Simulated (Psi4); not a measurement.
# CSF3 (SMILES FC(F)(F)[S]) at UB3LYP/6-31G(d) (spherical functions)

Aim: the vertical doublet–quartet gap of CSF3 at UB3LYP/6-31G* (spherical functions), from 2 runs. 

The calculation is run with Psi4 1.11.

7 further runs of the same task are left out: 6 that didn't finish, 1 set aside as unsound or not needed.

## Step 1: The molecule

CSF3: 5 atoms, total charge 0, spin state doublet. As SMILES, `FC(F)(F)[S]`. Geometry: relaxed at PBE0-D4/def2-TZVP.

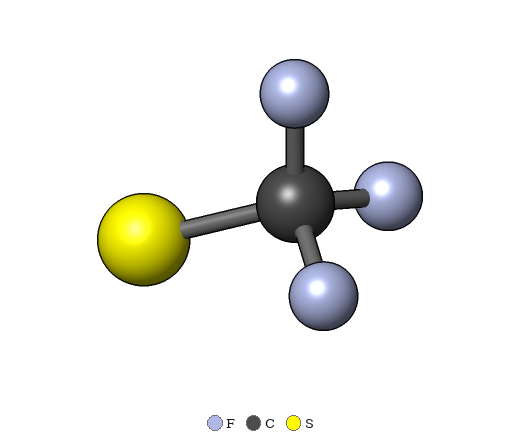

The structure, seen from a chosen angle (fluorine light blue, carbon dark grey, sulfur yellow).

## Step 2: A single-point energy at UB3LYP/6-31G(d) (spherical functions)

Contents of input.inp:

```
memory 1600 MB

molecule {
  0 2
  F      0.46865208     0.19842124     2.51730417
  C      0.03193637    -0.14569788     0.06462863
  F     -2.30357615    -1.05503410    -0.20635809
  F      1.65842365    -1.88745845    -0.73888291
  S      0.23886138     2.75049637    -1.71492646
  units bohr
  symmetry c1
}

set {
  reference            uks
  puream               true
  e_convergence        1e-09
  d_convergence        1e-08
  scf_type             pk
  dft_radial_points    99
  dft_spherical_points 590
  maxiter              200
}

E, wfn = energy("b3lyp/6-31G*", return_wfn=True)
oeprop(wfn, "DIPOLE", "MULLIKEN_CHARGES", "QUADRUPOLE")
```

The run is started by

```bash
psi4 -n 1 input.inp input.out
```

input.out:

```text
[...]
  Running in c1 symmetry.
[...]
  Nuclear repulsion =  240.340356672853972
[...]
  Multiplicity = 2
[...]
  Nalpha       = 25
  Nbeta        = 24
[...]
    Number of basis functions: 74
[...]
   @UKS iter   1:  -735.68464924541638   -1.52029e-01   6.26398e-03 DIIS/ADIIS
[...]
   @UKS iter  12:  -735.75634987936189   -4.09273e-12   5.79556e-09 DIIS
[...]
   @S^2 Observed:                7.525968266E-01
[...]
    Orbital Energies [Eh]
    ---------------------
    Alpha Occupied:
       1A    -88.911993     2A    -24.747170     3A    -24.739531
       4A    -24.739498     5A    -10.465555     6A     -7.989898
       7A     -5.960014     8A     -5.950921     9A     -5.940941
      10A     -1.334718    11A     -1.245687    12A     -1.239445
      13A     -0.807579    14A     -0.686202    15A     -0.610562
      16A     -0.606287    17A     -0.553635    18A     -0.481300
      19A     -0.479222    20A     -0.448580    21A     -0.441995
      22A     -0.418783    23A     -0.385028    24A     -0.335664
      25A     -0.292647
    Alpha Virtual:
[...]
  @UKS Final Energy:  -735.75634987936189
   => Energetics <=
    Nuclear Repulsion Energy =            240.3403566728539715
    One-Electron Energy =               -1496.9490407834546204
    Two-Electron Energy =                 571.3343681537749035
    DFT Exchange-Correlation Energy =     -50.4820339225360328
    Empirical Dispersion Energy =           0.0000000000000000
    VV10 Nonlocal Energy =                  0.0000000000000000
    Total Energy =                       -735.7563498793618919
[...]
 Multipole Moments:
 ------------------------------------------------------------------------------------
     Multipole            Electronic (a.u.)      Nuclear  (a.u.)        Total (a.u.)
 ------------------------------------------------------------------------------------
 L = 1.  Multiply by 2.5417464519 to convert [e a0] to [Debye]
 Dipole X            :         -0.1359382            0.1600216            0.0240834
 Dipole Y            :         -1.7322950            1.9087071            0.1764121
 Dipole Z            :          1.0599843           -1.1641422           -0.1041580
 Magnitude           :                                                    0.2062768
 L = 2.  Multiply by 1.3450342976 to convert [e a0^2] to [Debye ang]
 Quadrupole XX       :        -99.0702031           75.2877175          -23.7824856
 Quadrupole XY       :         -3.7426007            4.1159284            0.3733276
[...]
  Mulliken Charges: (a.u.)
   Center  Symbol    Alpha    Beta     Spin     Total
       1     F     4.63191  4.62595  0.00595 -0.25786
       2     C     2.63572  2.65563 -0.01991  0.70866
       3     F     4.64389  4.61759  0.02630 -0.26147
       4     F     4.63191  4.62596  0.00594 -0.25787
       5     S     8.45658  7.47487  0.98171  0.06855
   Total alpha = 25.00000, Total beta = 24.00000, Total charge =  0.00000
    Psi4 run time: 0:00:08.45
```

Wall time 9.3 s (1 thread of AMD EPYC 9R45 (Zen 5), shared host); peak memory 0.78 GiB.

## Step 3: The quartet at the same level

Contents of cf3s.dat:

```
memory 1.6 GB

molecule {
  0 4
  F
  C 1 1.330831
  F 2 1.334004 1 108.36529
  F 2 1.330838 1 107.10067 3 -116.70515
  S 2 1.802124 1 112.50108 4 -124.11681
  symmetry c1
}

set reference uks
set puream true
set e_convergence 1e-09
set d_convergence 1e-08
set scf_type pk
set dft_radial_points 99
set dft_spherical_points 590
set maxiter 200

e_tot, wfn = energy('b3lyp/6-31G*', return_wfn=True)
```

The run is started by

```bash
psi4 -i cf3s.dat -o cf3s.out -n 1
```

cf3s.out:

```text
[...]
  Running in c1 symmetry.
[...]
  Nuclear repulsion =  240.340378810391798
[...]
  Multiplicity = 4
[...]
  Nalpha       = 26
  Nbeta        = 23
[...]
    Number of basis functions: 74
[...]
   @UKS iter   1:  -735.48878790649087    4.38331e-02   5.61346e-03 ADIIS/DIIS
[...]
   @UKS iter  12:  -735.54351104949558   -6.25278e-12   7.93021e-09 DIIS
[...]
   @S^2 Observed:                3.751865469E+00
[...]
    Orbital Energies [Eh]
    ---------------------
    Alpha Occupied:
       1A    -88.977630     2A    -24.727881     3A    -24.724367
       4A    -24.724334     5A    -10.377434     6A     -8.046895
       7A     -6.013875     8A     -6.013807     9A     -6.001836
      10A     -1.315434    11A     -1.226877    12A     -1.223417
      13A     -0.839806    14A     -0.679856    15A     -0.590636
      16A     -0.589029    17A     -0.562022    18A     -0.468685
      19A     -0.465850    20A     -0.436706    21A     -0.434426
      22A     -0.404603    23A     -0.394474    24A     -0.370775
      25A     -0.368783    26A     -0.073556
    Alpha Virtual:
[...]
  @UKS Final Energy:  -735.54351104949558
   => Energetics <=
    Nuclear Repulsion Energy =            240.3403788103917975
    One-Electron Energy =               -1496.7225458091731980
    Two-Electron Energy =                 571.3665931076204743
    DFT Exchange-Correlation Energy =     -50.5279371583345807
    Empirical Dispersion Energy =           0.0000000000000000
    VV10 Nonlocal Energy =                  0.0000000000000000
    Total Energy =                       -735.5435110494955779
[...]
 Multipole Moments:
 ------------------------------------------------------------------------------------
     Multipole            Electronic (a.u.)      Nuclear  (a.u.)        Total (a.u.)
 ------------------------------------------------------------------------------------
 L = 1.  Multiply by 2.5417464519 to convert [e a0] to [Debye]
 Dipole X            :         -1.5836961            1.8014195            0.2177234
 Dipole Y            :         -0.8951048            1.0307916            0.1356868
 Dipole Z            :         -0.7478014            0.8463757            0.0985743
 Magnitude           :                                                    0.2748296
[...]
```

It took 9.3 s on 1 thread of AMD EPYC 9R45 (Zen 5), shared host; peak memory 0.79 GiB.

## Step 4: What came out

At UB3LYP/6-31G* (spherical functions):

| quantity | value |
| --- | --- |
| doublet: total energy | -735.75635 Eh |
| doublet: dipole moment | 0.52 D |
| doublet: HOMO energy (highest over α and β) | -7.59 eV |
| doublet: LUMO energy (lowest over α and β) | -5.38 eV |
| doublet: ⟨S²⟩ | 0.753 |
| quartet: total energy | -735.54351 Eh |
| quartet: dipole moment | 0.70 D |
| quartet: HOMO energy (highest over α and β) | -2.00 eV |
| quartet: ⟨S²⟩ | 3.752 |
| vertical energy of the quartet above the doublet | 5.792 eV |

**Reading.** At this shape the quartet lies 5.79 eV (134 kcal/mol) above the doublet.
